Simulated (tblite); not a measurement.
**C₃H₁₀BO₂Si: frequency calculation**

The run: frequency calculation of C₃H₁₀BO₂Si, multiplicity 2, SMILES CCOB(O)C[SiH2]. Method and program: GFN2-xTB harmonic vibrations, gas phase (tblite 0.8.0).

It belongs to a series of runs on one base structure; here: H removed from Si.

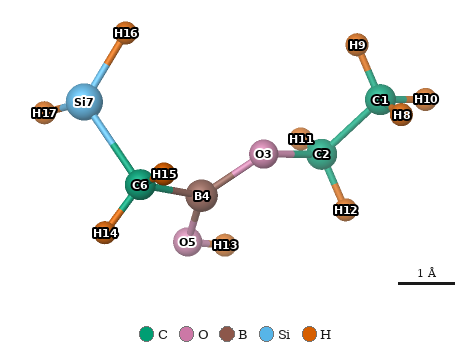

*The input geometry (ball-and-stick view, seen at a tilt; atoms are numbered from 1 in the order of the input).*

**The input**
```
{"job": {"kind": "ir", "xc": "GFN2-xTB", "basis": "xTB"}, "charge": 0, "multiplicity": 2}
C     -2.609548     0.049660     0.745440
C     -1.535091    -0.202131    -0.303703
O     -0.409535     0.600576    -0.021079
B      0.740392     0.587904    -0.753151
O      0.946946    -0.208842    -1.836639
C      1.929660     1.483424    -0.238928
Si     2.826299     0.457886     1.083038
H     -2.894569     1.097893     0.739035
H     -2.227542    -0.197734     1.732084
H     -3.483920    -0.561410     0.536113
H     -1.249685    -1.265030    -0.293956
H     -1.925468     0.040827    -1.303462
H      0.220706    -0.777149    -2.093583
H      2.618336     1.733903    -1.041884
H      1.573412     2.410536     0.203116
H      2.017678     0.170370     2.265726
H      3.454932    -0.759190     0.571924
```

The first line tells a small driver script what to run in tblite; the rest is the geometry in Å.

Hardware: 1 CPU thread, shared host.

Command:
```bash
OMP_NUM_THREADS=1 python <driver script> task.json out
```

**The program's output**
```
mode    cm-1     km/mol
  1      24.4      0.20
  2      47.2      0.14
  3      86.3      1.21
  4     122.6      0.12
  5     152.9      0.49
  6     160.8      0.07
  7     227.0      0.64
  8     284.0      3.35
  9     357.9      2.81
 10     473.2     26.42
 11     478.7     26.51
 12     502.5     40.01
 13     541.0    111.34
 14     584.6     64.06
 15     734.9      0.19
 16     748.4     27.40
 17     764.7    202.12
 18     795.2     92.53
 19     832.9      2.10
 20     911.5     41.73
 21     960.8    150.36
 22    1013.8     39.07
 23    1091.2     31.40
 24    1115.3     42.96
 25    1127.9     70.11
 26    1142.6      7.74
 27    1223.4    550.28
 28    1238.4    328.35
 29    1264.1      1.59
 30    1345.5      2.25
 31    1400.6      5.20
 32    1450.9      3.30
 33    1475.4      2.75
 34    1481.8      3.70
 35    1494.5      3.51
 36    2263.0    195.45
 37    2272.4    509.49
 38    2847.2     71.44
 39    2873.6     61.11
 40    3015.3     35.90
 41    3019.8     17.86
 42    3039.0     33.94
 43    3050.5     25.12
 44    3054.9     18.90
 45    3613.3      7.54
```

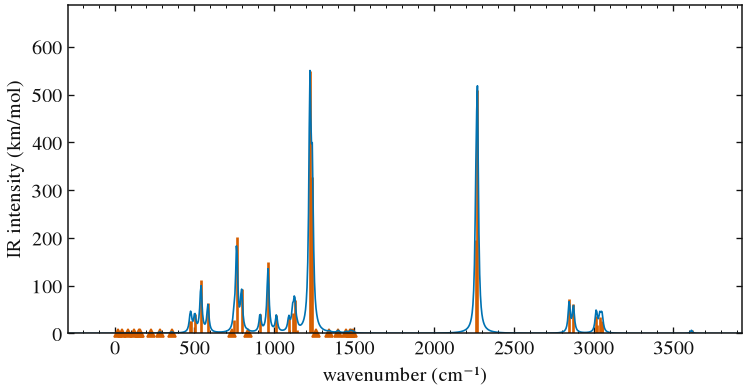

*Harmonic infrared spectrum, unscaled: sticks (degenerate modes added up, dark ones marked on the axis) with a Lorentzian envelope of 16 cm⁻¹ full width, scaled to the tallest stick.*

45 modes from 24 to 3613 cm⁻¹, none imaginary. The strongest line is at 1223 cm⁻¹ (550 km/mol).

**Summary**

```tsv
quantity	value
outcome	converged
total energy	−615.9367 eV
zero-point energy	81.0650 kcal/mol
peak memory	0.18 GiB
```

Cost: the GFN2-xTB harmonic vibrations run behind this (17 atoms in its input) took 0.41 s on one thread of Intel Xeon 6975P-C. The machine was shared with other jobs, which can slow a run.
